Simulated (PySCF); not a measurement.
# GeH$_{2}$O$_{3}$: frequency calculation

- system: GeH$_{2}$O$_{3}$
- method: RKS-based B3LYP, Ge def2-SVP, O def2-SVP, H def2-SVP; non-relativistic Hamiltonian; density fitting (PySCF 2.14.0)

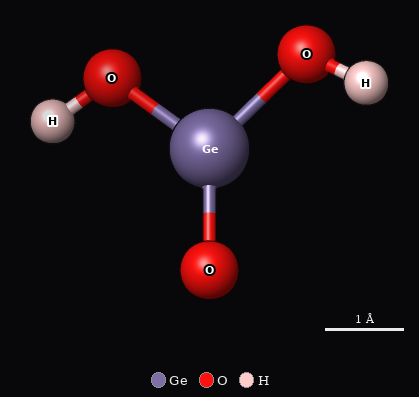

The structure as given in the input (ball-and-stick view, seen at a tilt). Sticks mark near contacts. Bond lengths as drawn: Ge–O 1.64 to 1.76 Å and H–O 0.97 Å.

## Input file
```python
from pyscf import gto, scf, dft
mol = gto.M(atom='''
Ge    -0.084101     0.000000     0.000000
O     -1.723335     0.000000     0.000000
O      1.024170    -1.361800     0.000000
O      1.024170     1.361800     0.000000
H      0.540941    -2.201788     0.000000
H      0.540941     2.201788     0.000000''',
    basis={'Ge': 'def2-SVP', 'O': 'def2-SVP', 'H': 'def2-SVP'},
    charge=0, spin=0)
mf = dft.RKS(mol, xc='B3LYP')
mf.grids.atom_grid = (75, 302)
aux = {'Ge': 'def2-universal-JKFIT', 'O': 'def2-universal-JKFIT', 'H': 'def2-universal-JKFIT'}
mf = mf.density_fit(auxbasis=aux)
mf.conv_tol = 1e-09
mf.diis_space = 10
mf.max_cycle = 60
mf.verbose = 4
mf.kernel()
```

The script is an equivalent of the set-up of the self-consistent field. The run itself was carried out by a driver, which started from the orbitals of the step before it where there was one and computed the further properties.

Run as:
```bash
OMP_NUM_THREADS=2 python axn.py task.json out
```

## Log
```
init E= -2303.49624156584
  HOMO = -0.283768414546785  LUMO = -0.065476781723754  gap/eV = 5.94002
cycle= 1 E= -2303.49624156581  delta_E= 2.82e-11  |g|= 4.47e-06  |ddm|= 5.69e-06
  HOMO = -0.283767862796935  LUMO = -0.065477214591338  gap/eV = 5.93999
Extra cycle  E= -2303.49624156581  delta_E= 1.82e-12  |g|= 1.04e-05  |ddm|= 1.06e-05
converged SCF energy = -2303.49624156581
```

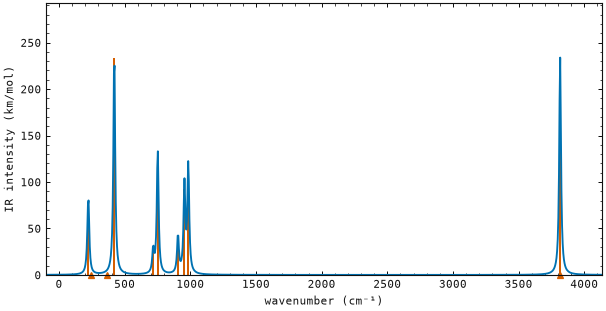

Harmonic infrared spectrum, unscaled: sticks (degenerate modes added up, dark ones marked on the axis) with a Lorentzian envelope of 16 cm⁻¹ full width, scaled to the tallest stick. 12 modes from 219 to 3817 cm⁻¹, none imaginary. The strongest line is at 421 cm⁻¹ (234 km/mol). All modes, in cm⁻¹ (km/mol): 219 (24), 224 (61), 245 (0.0), 364 (0.0), 421 (234), 717 (25), 751 (131), 906 (40), 955 (92), 985 (113), 3816 (228), 3817 (1.5).

## Key numbers

```json
{"quantity": "outcome", "value": "converged"}
{"quantity": "total energy", "value": "−2303.496242 hartree"}
{"quantity": "HOMO", "value": "−7.72 eV"}
{"quantity": "LUMO", "value": "−1.78 eV"}
{"quantity": "zero-point energy", "value": "0.030572 hartree"}
{"quantity": "dipole moment", "value": "1.09 D"}
{"quantity": "wavenumbers, lowest and highest", "value": "219 and 3817 cm⁻¹"}
{"quantity": "hardware", "value": "2 threads of Arm Neoverse N1, 80 GiB of memory available, shared host"}
{"quantity": "wall time", "value": "75 s (CPU time 2.2 min)"}
{"quantity": "peak memory", "value": "1.3 GiB"}
```
